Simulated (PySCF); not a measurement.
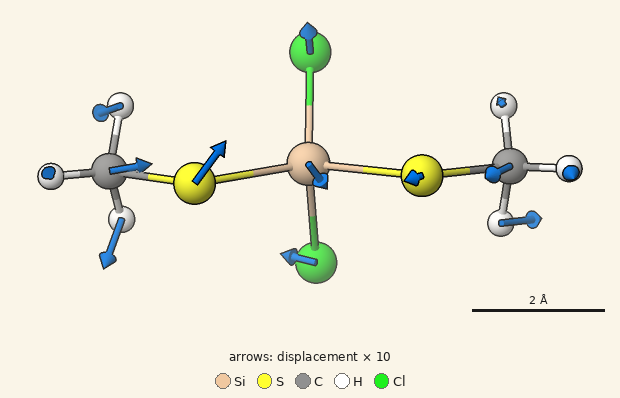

A relaxation of C$_{2}$H$_{6}$Cl$_{2}$S$_{2}$Si. The starting structure is drawn; blue arrows show the displacements, 10 times their true length. The two geometries are superimposed by the best rigid fit.

A ball-and-stick model, seen from a free direction.

The start comes from GFN2-xTB. Its atoms were then displaced at random by about 0.03 Å.

Theory: PySCF 2.14.0, density-fitted response routines, PBE0-D3(BJ)/def2-SVP geometry optimisation, gas phase. 

**What did the optimiser do to the structure, and how much energy did it gain?**

The largest moves after the best rigid fit, 0.10 Å, are those of H atoms. Largest moves by element: H 0.10 Å, S 0.08 Å, C 0.08 Å, Cl 0.07 Å, Si 0.06 Å. Near-neighbour distances that change, for instance: C–H 1.017 → 1.098 Å, C–H 1.039 → 1.098 Å, Cl–Si 2.117 → 2.070 Å, C–S 1.863 → 1.824 Å. Among the angles between lasting bonds that change: S–C–H 102.2° → 110.8°, H–C–H 118.5° → 110.2°, H–C–H 116.3° → 109.4°. The energy falls by 0.455 eV in 4 geometry steps.

Timing: the PBE0-D3(BJ)/def2-SVP geometry optimisation behind this (13 atoms in its input) took 57 s on one thread of Arm Neoverse V1, with a peak memory of 0.6 GiB. The host was shared with other jobs.
